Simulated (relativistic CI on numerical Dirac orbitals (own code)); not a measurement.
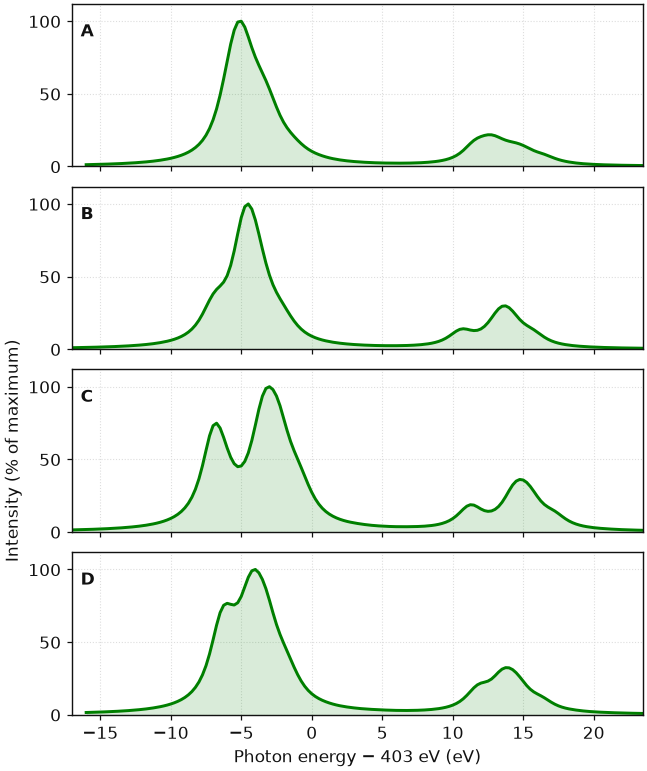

M₂,₃ X-ray absorption of Mo²⁺, [Kr] 4d⁴, in 4 environments. Multiplet model: relativistic Dirac–Coulomb–Breit theory, one configuration a step, Slater integrals scaled by 1, 300 K, Voigt broadening (Lorentzian 2 eV, Gaussian 0.4 eV full widths), computed with a radial Dirac CI code.

(1) a field of Oh symmetry with 10Dq = 40,250 cm⁻¹
(2) a field of Oh symmetry with 10Dq = 16,550 cm⁻¹
(3) a field of Oh symmetry with 10Dq = 28,400 cm⁻¹
(4) a field of Oh symmetry with 10Dq = 4,700 cm⁻¹

> Match the spectra to the environments.

A is (2), ground-state S = 1.80, maxima at 397.9 eV (100) and 415.6 eV (22); B is (4), ground-state S = 1.99, maxima at 398.5 eV (100), 413.8 eV (14) and 416.7 eV (30); C is (1), ground-state S = 1.00, maxima at 396.2 eV (75), 400.0 eV (100), 414.3 eV (19) and 417.8 eV (36); D is (3), ground-state S = 1.01, maxima at 397.0 eV (77), 398.9 eV (100) and 416.8 eV (32) (heights in % of each maximum).

Note: free-ion energies, so absolute edge positions are off by a few eV from solids.
